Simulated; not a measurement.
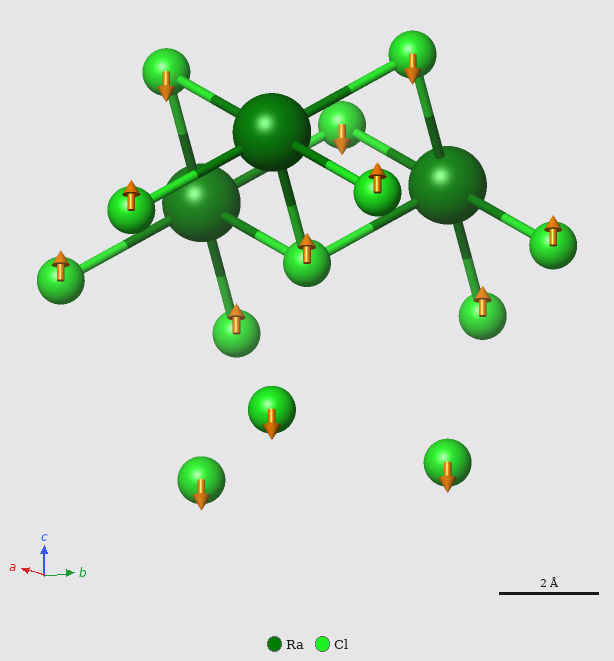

A relaxation of a crystal of RaCl$_{2}$ (built on the CdCl2 type) (coarse preliminary run). The starting structure is drawn; orange arrows show the displacements (the part carried along by the change of the cell is left out), at their true length.

The picture is a ball-and-stick view of the atoms within 5.8 Å of the atom that moves most (axes of the conventional cell (3 times the calculation's cell)), seen from a free direction. Lengths and directions refer to the drawn axes.

Computed with an electronic-structure code, DFT PBE, scalar-relativistic, plane waves, PAW.

The input:
```yaml
crystal:
  lattice:
    - [2.5673616452, 1.482266937, 7.7621011818]
    - [-2.5673616452, 1.482266937, 7.7621011818]
    - [0.0, -2.9645338739, 7.7621011818]
  atoms:
    - { symbol: Ra, position: [0.0, 0.0, 0.0] }
    - { symbol: Cl, position: [0.252, 0.252, 0.252] }
    - { symbol: Cl, position: [0.748, 0.748, 0.748] }
basis:
  ecutwfc: 600
  ecutrho_ratio: 5
kpoints:
  mp_grid: { grid: [4, 4, 4] }
hamiltonian:
  xc: pbe
scf:
  occupations: { method: gaussian, width: 0.05 }
output:
  forces: true
  stress: true
  eigenvalues: true
relax:
  f_tol: 0.04
  max_steps: 40
  cell: { stress_tol: 0.4, fix: [volume] }
```

Run as
```bash
dft run input.yaml --threads 2 --pin off --max-ram 3072MiB --backend cpu --events-out ev --progress --plain --runs-dir out
```

**What did the optimiser do to the structure, and how much energy did it gain?**

The largest moves relative to the cell, 0.64 Å, are those of Cl2 and Cl3. Cl2 goes along +c. Ra stays in place. The drawn cell changes at constant volume: a = b 5.135 → 4.984 Å (−2.9 %), c 23.286 → 24.716 Å (+6.1 %). Among the contacts that change: Ra1–Cl2 3.518 → 3.185 Å. Bond angles that change, for instance: Cl2–Ra1–Cl2 93.7° → 102.9°, Cl2–Ra1–Cl3 86.3° → 77.1°, Ra1–Cl3–Ra1 93.7° → 102.9°. The space group stays R-3m (No. 166). Over 6 accepted moves (7 points after the start) the energy falls by 0.741 eV per cell of the calculation. The largest force component goes from 1.1 to 0.0029 eV/Å. Pressure: −3.21 GPa at the start and −0.08 GPa at the end. At 1 point the geometry stayed and the basis and grid were re-selected for the new cell (energy shift of less than 0.05 meV per cell of the calculation at most each time). Cost: 21 s on 2 threads of AMD EPYC 7R43 64-Core Processor (Zen 3), with other jobs on the host, peak memory 0.83 GiB.
